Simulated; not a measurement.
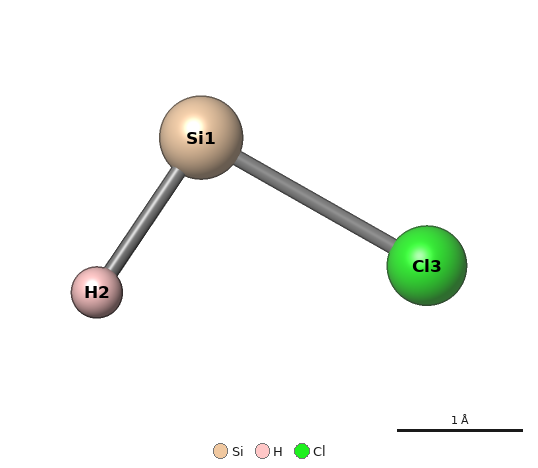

Orthographic view. Atoms fade into the background with distance from the viewer. The computed structure is the end point of a PBE0-D4/def2-TZVP optimisation.

Give the geometry as a Z-matrix, atoms in numerical order, with these reference atoms: 2 to 1; 3 to 1, 2.

```
Si 
H    1   1.529
Cl   1   2.078   2    94.7
```

Timing: the PBE0-D4/def2-TZVP relaxation behind this (3 atoms in its input) took 0.9 s on 4 threads of AMD EPYC 9R45. The host was shared with other jobs. The program was a development build.
